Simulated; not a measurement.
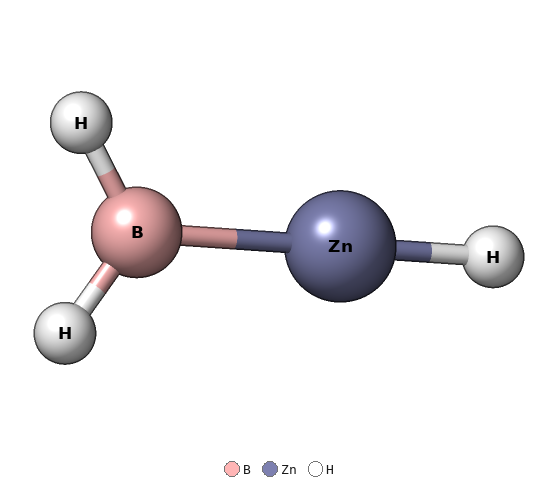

Rendered structure (ball-and-stick style).

The geometry was computed by an optimisation with PBE0-D4/def2-TZVP. No frequency run is at hand to confirm it as a minimum.

Give the formula.

Answer. BH₃Zn, 5 atoms: 1 boron, 3 hydrogen and 1 zinc.

Give a SMILES string for it.

Answer. [BH2][ZnH]

Name some functional groups or characteristic bonds that it holds.

Answer. Among them: B–H bond.

The PBE0-D4/def2-TZVP relaxation behind this (5 atoms in its input) took 11 s of wall time on 2 threads of Arm Neoverse N1. The host was shared with other jobs. The program was a development build.
